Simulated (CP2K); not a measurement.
**GFN2-xTB run of CH4FOSi (SMILES [CH2][SiH](O)F)**

Aim: the vertical ionisation energy of CH4FOSi at GFN2-xTB, from 2 runs. 

The calculation is run with CP2K 2026.2.

### Step 1. Starting point

CH4FOSi has 8 atoms, charge 0, and is taken as a doublet. SMILES: `[CH2][SiH](O)F`. The shape is that of a PBE0-D4/def2-TZVP optimisation. This is one conformer, not always the lowest.

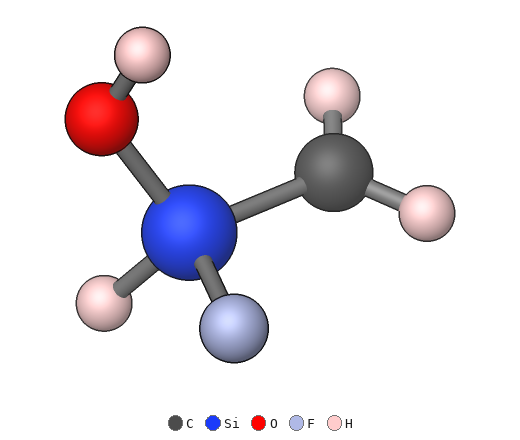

The structure, seen from a chosen angle (carbon dark grey, silicon blue, oxygen red, fluorine light blue, hydrogen pink).

### Step 2. The energy at GFN2-xTB

The input, molecule.xyz:

```xyz
8

C     -1.137900     0.500400     0.212700
Si     0.368300    -0.275300    -0.483200
O      1.355200    -0.875000     0.671700
F      1.114500     0.855100    -1.332300
H     -1.496300     1.474500    -0.105100
H     -1.767700    -0.003400     0.939800
H      0.102300    -1.410300    -1.389200
H      1.553900    -0.323300     1.429800
```

The input, molecule.inp:

```
&GLOBAL
   PROJECT molecule
   RUN_TYPE ENERGY
   PRINT_LEVEL MEDIUM
&END

&FORCE_EVAL
   METHOD QUICKSTEP
   &DFT
      MULTIPLICITY 2
      LSD T
      &QS
         METHOD XTB
         EPS_DEFAULT 1.0E-10
         &XTB
            GFN_TYPE TBLITE
            &TBLITE
               METHOD GFN2
            &END
            CHECK_ATOMIC_CHARGES F
         &END
      &END
      # no periodic images
      &POISSON
         PERIODIC NONE
         POISSON_SOLVER ANALYTIC
      &END
      # SCF settings
      &SCF
         SCF_GUESS ATOMIC
         EPS_SCF 1.0E-07
         MAX_SCF 150
         ADDED_MOS 8
         &DIAGONALIZATION
            ALGORITHM STANDARD
         &END
         &MIXING
            METHOD DIRECT_P_MIXING
            ALPHA 0.4
         &END
         &SMEAR ON
            METHOD FERMI_DIRAC
            ELECTRONIC_TEMPERATURE [K] 300
            FIXED_MAGNETIC_MOMENT 1.0
         &END
      &END
      # extra output
      &PRINT
         &MOMENTS
            PERIODIC F
            REFERENCE COM
            MAX_MOMENT 1
         &END
         &MO ON
            ENERGIES T
            OCCUPATION_NUMBERS T
            NDIGITS 6
            &EACH
               QS_SCF 0
            &END
            ADD_LAST NUMERIC
         &END
         &HIRSHFELD OFF
         &END
      &END
   &END
   # atoms, cell and kinds
   &SUBSYS
      &CELL
         ABC 19.3 18.9 18.8
         PERIODIC NONE
      &END
      &TOPOLOGY
         COORD_FILE_NAME molecule.xyz
         COORD_FILE_FORMAT XYZ
         &CENTER_COORDINATES
         &END
      &END
   &END
&END
```

Started as:

```console
$ OMP_NUM_THREADS=1 cp2k.psmp -i molecule.inp -o molecule.out
```

What it wrote:

```text
CP2K| version string:                                       CP2K version 2026.2
[...]
 GLOBAL| Method name                                                        CP2K
[...]
 GLOBAL| Run type                                                         ENERGY
[...]
                             - Atoms:                                          8
[...]
                             - Spherical basis functions:                     25
[...]
 Number of electrons:                                                         13
[...]
  *** SCF run converged in    20 steps ***
[...]
  Fermi energy:                                                -0.26835532405549
[...]
 TB_DIPOLE| Moment [Debye]         -1.08529641      -0.05845087       1.42261349
 TB_DIPOLE| Derivative [a.u.]       0.00000000       0.00000000       0.00000000
[...]
 ENERGY| Total FORCE_EVAL ( QS ) energy [hartree]            -14.739094262681828
[...]
```

It took 0.24 s on 1 thread of Arm Neoverse V2, shared host.

### Step 3. The singlet cation

molecule.xyz is that of step 2.

The input, qs.inp:

```
&GLOBAL
 PROJECT qs
 RUN_TYPE ENERGY
 PRINT_LEVEL MEDIUM
&END GLOBAL

&FORCE_EVAL
 METHOD Quickstep
 &DFT
  CHARGE 1
  &QS
   METHOD XTB
   EPS_DEFAULT 1.0E-10
   &XTB
    GFN_TYPE TBLITE
    &TBLITE
     METHOD GFN2
    &END TBLITE
    CHECK_ATOMIC_CHARGES F
   &END XTB
  &END QS
  &POISSON
   PERIODIC NONE
   POISSON_SOLVER ANALYTIC
  &END POISSON
  &SCF
   SCF_GUESS ATOMIC
   EPS_SCF 1.0E-07
   MAX_SCF 150
   ADDED_MOS 8
   &DIAGONALIZATION
    ALGORITHM STANDARD
   &END DIAGONALIZATION
   &MIXING
    METHOD DIRECT_P_MIXING
    ALPHA 0.4
   &END MIXING
   &SMEAR ON
    METHOD FERMI_DIRAC
    ELECTRONIC_TEMPERATURE [K] 300
   &END SMEAR
  &END SCF
  &PRINT
   &MOMENTS
    PERIODIC F
    REFERENCE COM
    MAX_MOMENT 1
   &END MOMENTS
   &MO ON
    ENERGIES T
    OCCUPATION_NUMBERS T
    NDIGITS 6
    &EACH
     QS_SCF 0
    &END EACH
    ADD_LAST NUMERIC
   &END MO
   &HIRSHFELD OFF
   &END HIRSHFELD
  &END PRINT
 &END DFT
 # structure
 &SUBSYS
  &CELL
   ABC 19.3 18.9 18.8
   PERIODIC NONE
  &END CELL
  &TOPOLOGY
   COORD_FILE_NAME molecule.xyz
   COORD_FILE_FORMAT XYZ
   &CENTER_COORDINATES
   &END CENTER_COORDINATES
  &END TOPOLOGY
 &END SUBSYS
&END FORCE_EVAL
```

Started as:

```console
$ OMP_NUM_THREADS=1 cp2k.psmp -i qs.inp -o qs.out
```

What it wrote:

```text
CP2K| version string:                                       CP2K version 2026.2
[...]
 GLOBAL| Method name                                                        CP2K
[...]
 GLOBAL| Run type                                                         ENERGY
[...]
                             - Atoms:                                          8
[...]
                             - Spherical basis functions:                     25
[...]
 Number of electrons:                                                         24
[...]
  *** SCF run converged in    24 steps ***
[...]
  Fermi energy:                                                -0.66224264549897
[...]
 TB_DIPOLE| Moment [Debye]         -4.38122872      -0.43160236       2.29044641
 TB_DIPOLE| Derivative [a.u.]       0.00000000       0.00000000       0.00000000
[...]
 ENERGY| Total FORCE_EVAL ( QS ) energy [hartree]            -14.220245428873964
[...]
```

Run time: 0.24 s. Hardware: 1 thread of Arm Neoverse V2, shared host.

### Step 4. Summary of results

At GFN2-xTB:

| quantity | value |
| --- | --- |
| doublet CH4FOSi: total energy | -14.73909 Eh |
| doublet CH4FOSi: dipole moment (from atomic charges alone) | 1.79 D |
| doublet CH4FOSi: HOMO energy (highest over α and β) | -10.25 eV |
| doublet CH4FOSi: LUMO energy (lowest over α and β) | -9.07 eV |
| doublet CH4FOSi: dispersion energy | -9.40 kJ/mol |
| singlet cation: total energy | -14.22025 Eh |
| singlet cation: HOMO energy | -18.38 eV |
| singlet cation: LUMO energy | -17.66 eV |
| singlet cation: HOMO–LUMO gap | 0.73 eV |
| singlet cation: dispersion energy | -7.31 kJ/mol |
| vertical ionisation energy (to the singlet cation) | 14.119 eV |

**Reading.** Removing an electron at fixed nuclei costs 14.12 eV (1362 kJ/mol). Only the singlet of the ionised species was computed; a triplet could lie lower. No empirical shift is applied, and without it xTB methods put this difference several eV too high. The dipole (doublet CH4FOSi) comes from point charges on the atoms alone, without atomic dipoles, so it is partial.
